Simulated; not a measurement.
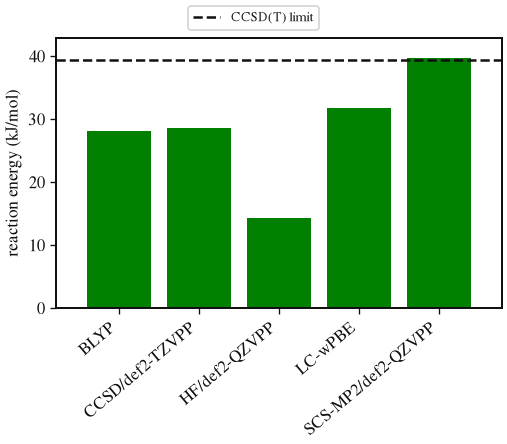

Electronic reaction energy of CH₆SSi₂ (S[SiH]1C[SiH2]1) + H₂ ([H][H]) → CH₆Si₂ (C1[SiH2][SiH2]1) + H₂S (S) (SMILES in brackets) at several levels (functionals in def2-TZVPP unless a basis is named), isolated molecules at PBE0-D4 triple-zeta geometries, minima by their frequencies, no zero-point or thermal terms. The line is frozen-core CCSD(T) at the basis limit (MP2 extrapolated from triple and quadruple zeta, plus CCSD(T) less MP2 in a smaller set). The distance of CCSD/def2-TZVPP and SCS-MP2/def2-QZVPP to the limit includes basis error. The limit lies 5.1 kJ/mol from CCSD(T)/def2-TZVPP, so the line itself is uncertain by a part of that.

### What range do the values span, the line included?

From 14.3 kJ/mol (HF/def2-QZVPP) to 39.7 kJ/mol (SCS-MP2/def2-QZVPP).

### Give the values.

| level | kJ/mol | less CCSD(T) limit |
| --- | --- | --- |
| BLYP | 28.1 | −11.2 |
| CCSD/def2-TZVPP | 28.6 | −10.7 |
| HF/def2-QZVPP | 14.3 | −25.0 |
| LC-wPBE | 31.7 | −7.6 |
| SCS-MP2/def2-QZVPP | 39.7 | 0.4 |
| CCSD(T) limit | 39.3 | 0.0 |
